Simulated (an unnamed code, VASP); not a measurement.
## AgF in two plane-wave programs

One calculation is typed for both programs; each brings its own data sets and cutoff. How far apart do they land? The cell is generated by rule, not measured, and may not be a known phase. The cell is taken from a series of runs on this material, whose earlier steps may have relaxed or scaled it; both programs get it as it stands.

Calculated with the unnamed code; plane waves, with VASP 6.6.1 beside it; zone-centre phonons at LDA.

The structure was built from a prototype and need not be the compound's stable phase.

## 1. The structure

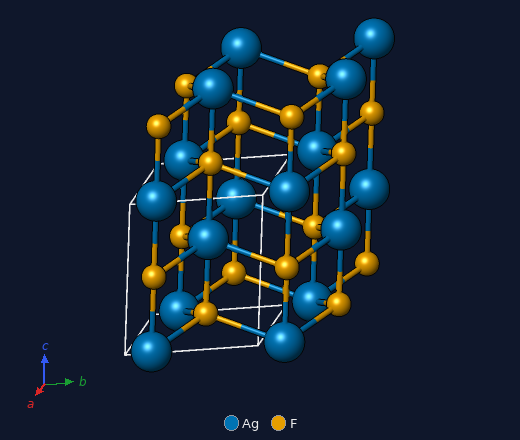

The cell as given, slightly off an axis (silver blue, fluorine orange). 2×2×2 cells are drawn.

Coordinates:

```cif
data_structure
_symmetry_space_group_name_H-M 'P 1'
_symmetry_Int_Tables_number 1
_cell_length_a 4.0097
_cell_length_b 4.0097
_cell_length_c 4.5177
_cell_angle_alpha 90.000
_cell_angle_beta 90.000
_cell_angle_gamma 120.000
_cell_volume 62.90
loop_
_atom_site_label
_atom_site_type_symbol
_atom_site_fract_x
_atom_site_fract_y
_atom_site_fract_z
_atom_site_occupancy
Ag1 Ag 0.33333 0.66667 0.81739 1
Ag2 Ag 0.66667 0.33333 0.18261 1
F3 F 0.33333 0.66667 0.32261 1
F4 F 0.66667 0.33333 0.67739 1
```

## 2. The unnamed code: zone-centre phonons, LDA

The unnamed code runs on its default PAW (the set named soft_2) files.

Second derivatives magnify differences that forces hide, and they need a tight electronic threshold.

File input.yaml:

```yaml
crystal:
  lattice:
    - [4.0097155802, 0.0, 0.0]
    - [-2.0048577901, 3.4725155544, 0.0]
    - [0.0, 0.0, 4.5176557273]
  atoms:
    - { symbol: Ag, position: [0.3333333333, 0.6666666667, 0.8173938543] }
    - { symbol: Ag, position: [0.6666666667, 0.3333333333, 0.1826061457] }
    - { symbol: F, position: [0.3333333333, 0.6666666667, 0.3226062704] }
    - { symbol: F, position: [0.6666666667, 0.3333333333, 0.6773937296] }
kpoints:
  mp_grid: { grid: [12, 12, 8] }
hamiltonian:
  xc: lda
scf:
  occupations: { method: methfessel_paxton, width: 0.15 }
output:
  eigenvalues: true
phonons:
  method: dfpt
```

On the command line:

```
$ dft run input.yaml --threads 4 --pin off --max-ram 7168MiB --backend cpu --events-out ev --progress --plain --runs-dir out
```

Numbers of over 12 decimals in the logs are rounded to 6 here.

The program printed:

```text
Engine: dft, aarch64-unknown-linux-gnu
Pseudopotentials: kind: paw
Pseudopotential: Ag, paw, valence charge 19, recommended cutoff 420 eV (normal), Ag.paw
Pseudopotential: F, paw, valence charge 7, recommended cutoff 420 eV (normal), F.paw
Functional definition: SPW92
  exchange = slater_x
  correlation = pw_c
Crystal: 4 atoms, lattice volume = 62.903 Å³
Basis set: ecut = 420 eV, 1239 PW (Γ), exchange–correlation on 54×54×64 points (8 copies of the dense FFT grid, shifted against one another)
Bands: 32, of which v1, the nominal top of the filled ones, is band 26 counted from 1 (25 counted from 0)
Symmetry: 12 space group operations
k-points: 320 of 1152 (irreducible under 2 space group operations, time reversal used)
Non-local potential: Ag, projectors of the file, l = 0: 3, l = 1: 2, l = 2: 2, l = 3: 1
Non-local potential: F, projectors of the file, l = 0: 2, l = 1: 2, l = 2: 1
PAW form: soft (Blöchl's): semilocal exchange-correlation on the pseudo side does not see the compensation charge
PAW frozen core: Ag, regenerated for the run's functional, and the local potential with it (the file was generated under x = pbe(κ = 0.804, μ = 0.219515), c = pbe(β = 0.066725))
PAW frozen core: F, regenerated for the run's functional, and the local potential with it (the file was generated under x = pbe(κ = 0.804, μ = 0.219515), c = pbe(β = 0.066725))
PAW one-centre angular grid: Ag, 590 points (default); XC on 64 Gauss nodes
PAW one-centre angular grid: F, 110 points (default); XC on 64 Gauss nodes
Initial density: superposition of atomic densities (neutral atoms: chi_scale 0, normalization atom), corrected by the library's trained network
Initial wavefunctions: pseudopotential atomic-orbital guess
Functional: x = slater, c = lda
SCF iter   1: F=—  HF=-16501.158482 eV  |F-HF|=—  |Δ(HF+E_count)|=         —  Δρ=2.14e-2  dr2=2.20e-1  ethr=1.77e-3  ⟨swp⟩=5.4  Hψ=35796  notcnv=0  defer=49
preconditioner: auto → LDOS  [metal: Δε(μ)=0.005 eV  Ē_g=12.292 eV  σ=0.150 eV  W_gap=0.03  n_scr=20 (ndim 8)  ℏωp=28.1 eV  f_vac=0.179  D(μ)=1.56/eV (n_scr^D=8)  β→1.0]
SCF iter   2: F=—  HF=-16501.188853 eV  |F-HF|=—  |Δ(HF+E_count)|=   3.04e-2  S|Δr|=    0.00e0  Δρ=2.62e-2  dr2=2.95e-1  ethr=4.24e-4  ⟨swp⟩=2.1  Hψ=21879  notcnv=0  defer=453
SCF iter   3: F=—  HF=-16501.101365 eV  |F-HF|=—  |Δ(HF+E_count)|=   8.75e-2  S|Δr|=    0.00e0  Δρ=4.58e-3  dr2=8.06e-3  ethr=4.24e-4  ⟨swp⟩=2.0  Hψ=16366  notcnv=0  defer=453
SCF iter   4: F=—  HF=-16501.098789 eV  |F-HF|=—  |Δ(HF+E_count)|=   2.58e-3  S|Δr|=    0.00e0  Δρ=9.09e-4  dr2=5.46e-4  ethr=1.55e-5  ⟨swp⟩=2.0  Hψ=14975  notcnv=0  defer=451
SCF iter   5: F=—  HF=-16501.098646 eV  |F-HF|=—  |Δ(HF+E_count)|=   1.43e-4  S|Δr|=    0.00e0  Δρ=3.17e-4  dr2=5.66e-5  ethr=1.05e-6  ⟨swp⟩=2.0  Hψ=14922  notcnv=0  defer=451
SCF iter   6: F=—  HF=-16501.098625 eV  |F-HF|=—  |Δ(HF+E_count)|=   2.13e-5  S|Δr|=    0.00e0  Δρ=6.42e-5  dr2=1.27e-6  ethr=1.09e-7  ⟨swp⟩=2.0  Hψ=13762  notcnv=0  defer=451
SCF iter   7: F=—  HF=-16501.098626 eV  |F-HF|=—  |Δ(HF+E_count)|=   1.22e-6  S|Δr|=    0.00e0  Δρ=7.50e-6  dr2=2.16e-8  ethr=2.44e-9  ⟨swp⟩=2.0  Hψ=15070  notcnv=0  defer=445
SCF iter   8: F=—  HF=-16501.098626 eV  |F-HF|=—  |Δ(HF+E_count)|=  4.04e-10  S|Δr|=    0.00e0  Δρ=1.42e-6  dr2=6.64e-10  ethr=4.15e-11  ⟨swp⟩=2.1  Hψ=14860  notcnv=0  defer=445
SCF iter   9: F=-16501.098626 eV  HF=-16501.098626 eV  |F-HF|=0.00e0  |Δ(HF+E_count)|=  1.46e-10  S|Δr|=    0.00e0  Δρ=9.91e-8  dr2=5.42e-12  ethr=1.00e-12  ⟨swp⟩=8.2  Hψ=57224  notcnv=0
SCF 1 converged in 9 iterations: F = -16501.098626 eV  dr2 = 5.42e-12
  greatest PAW one-centre occupation: 1.002 electrons in one spin orbital (limit 2), on the Ag atom at site 1 (counted from 0), in its partial waves of l = 0
DFPT response loops at Γ: preconditioner auto → none (partly filled bands, converged f_vac=0.169); β = 0.50; Broyden in place of MSR1
SCF converged after 9 iterations
Stability not checked: this state was not tested for a lower state beside it, because cold or Methfessel-Paxton smearing, or corrected tetrahedra, fill the levels in a way that the test cannot read (fill_not_monotonic; see scf.lower_state_search)
Free energy (F): -16501.098626 eV
Harris-Foulkes:  -16501.098626 eV  (|F-HF|=0.00e0)
Internal energy: -16501.099111 eV  (E = F + TS)
E sigma→0 (E₀):  -16501.098747 eV
Entropy (-TS):   0.000485 eV (0.121 meV/atom)
Fermi energy:    8.311622 eV
Step filling:    the computed levels leave a gap of 0.0022 eV = 0.0 smearing widths at the electron count; against every level under it full and every level over it empty, smearing changes F+E_penalty+E_count by -0.823 meV and its σ→0 estimate by -0.945 meV
--- Per-component energies (eV) ---
  E_band       = -743.352911
  E_kinetic    = 1465.438464
  E_local      = -6942.159654  (includes V_loc(G=0)·N_el)
  E_nonlocal   = 332.771810
  E_hartree    = 3017.166489
  E_xc         = -518.636909
  E_vxc        = -664.994322  (∫ρ·V_xc dr)
  E_paw        = -7921.106925  (= ΣΔE_a)
  E_vpaw       = -968.746811  (= ΣTr[D̂ρ^β])
  E_aug_tail   = 0.004497  (compensation charges beyond the density's cutoff)
  E_ewald      = -5936.253001
  E_core_change = 1.676118  (= ΣΔE_core)
  E_smearing   = 0.000485  (= −TS)
  E_closure    = 0.000000  (closes the sum)
  Σ components = -16501.098626   (vs F -16501.098626, Δ=0.00e0)
--- Band table (eV; the first three rows and the last of 320) ---
  k-point 0: bands = [... 22 lower, 7.2217, 7.2217, 7.5548, 7.5548, 7.5984, 14.7763, 16.4019, 19.4181, ... 2 higher]
  k-point 1: bands = [... 22 lower, 7.1853, 7.1853, 7.5587, 7.5587, 8.0285, 14.2418, 17.0600, 19.1254, ... 2 higher]
  k-point 2: bands = [... 22 lower, 7.1386, 7.4014, 7.5563, 7.5563, 8.9856, 13.3943, 18.2543, 18.7304, ... 2 higher]
  k-point 319: bands = [... 22 lower, 6.9317, 7.6905, 7.8485, 8.2910, 12.0130, 14.3981, 14.7089, 14.8473, ... 2 higher]
--- Phonons (Γ-DFPT): 4 representative perturbations + reference, on 320 of 1152 k-points (Σ response iterations 13) ---
  k mesh reduced under 2 symmetry operations, with k and −k counted as one. Each operation leaves every solved perturbation unchanged. A smaller set is not used because it would not reduce the number of displacements times k-points to solve
  ASR residual: 1.010e-4 → 0.000e0 eV/Å²; symmetrization residual: 1.125e-5 eV/Å²
  ASR residual per site (eV/Å²): 7.53e-5 7.53e-5 1.01e-4 1.01e-4
  Γ frequencies (cm⁻¹): 0.00 0.00 0.00 78.62 78.62 95.86 159.46 159.46 223.32 223.32 316.59 358.94
  non-analytic LO–TO correction: not included (Born effective charges unavailable; polar crystals: no LO–TO splitting at Γ)
```

The job ended after 2.6 min (4 threads of Arm Neoverse N1, shared host).

(Part 1 of 2 ends here.)

[Lines on the potential files, build, host, timing and source positions are cut from VASP's logs without a mark.]

[Logs are printed without paths, hosts, clocks, repeated set-up lines and the standing remarks that a program may print on its own settings, such as how far it seeks lower states.]

[Hosts, paths, dates, database ids (printed as entryN), source tags and the programs' standing remarks are cut or masked in the printed files.]
